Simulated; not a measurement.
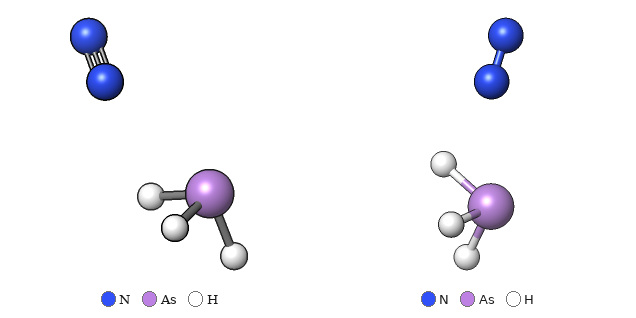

Two views of one molecule.

The computed structure is the end point of a PBE-D4/def2-SVP optimisation. No frequency run is at hand to confirm it as a minimum.

### What is the molecular formula?

AsH₃N₂, 6 atoms: 1 arsenic, 3 hydrogen and 2 nitrogen. Judged by distances it falls into 2 fragments: N2, AsH3.

### Write the SMILES.

N#N.[AsH3]

### Count the bonded pairs by element.

3 As–H, 1 N–N.

The calculation behind this (6 atoms in its input) took 20 s on 2 threads (processor not recorded). The program was a development build.
